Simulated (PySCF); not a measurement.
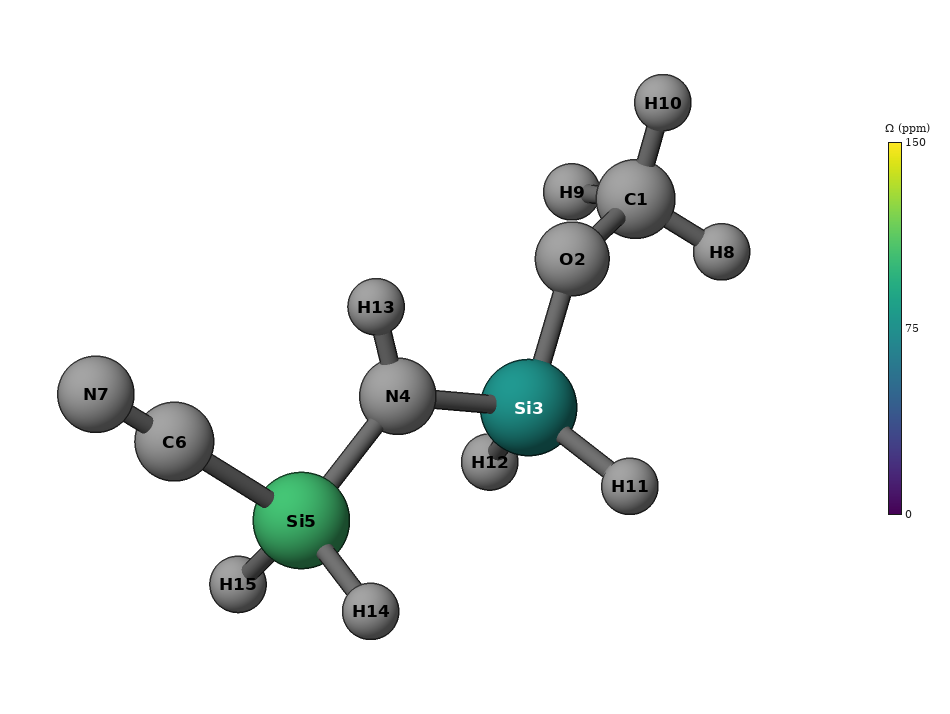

The Si atoms are coloured by the span of their shielding tensor. Geometry: an image of a reaction path computed with GFN2-xTB, not a minimum. Level of theory: GIAO PBE0/pcSseg-1 NMR shielding, non-relativistic, gas phase (PySCF 2.14.0). Principal shieldings σ11 ≤ σ22 ≤ σ33, span Ω = σ33 − σ11, skew κ = 3(σiso − σ22)/Ω.

### Which Si atom has the most anisotropic shielding?

Si5, with a span of 104 ppm.

Give the shielding tensors of the Si atoms.

| atom | σ11 | σ22 | σ33 | σiso | Ω | κ |
| --- | --- | --- | --- | --- | --- | --- |
| Si3 | 343.9 | 356.3 | 420.9 | 373.7 | 77.0 | 0.68 |
| Si5 | 361.3 | 417.4 | 465.8 | 414.8 | 104.4 | −0.07 |

Shieldings and span in ppm.

Cost: the PBE0/pcSseg-1 NMR shielding run behind this (15 atoms in its input) took 18 s of wall time on one thread of Arm Neoverse V1, with a peak memory of 1 GiB. The host was shared with other jobs, which can slow a run.
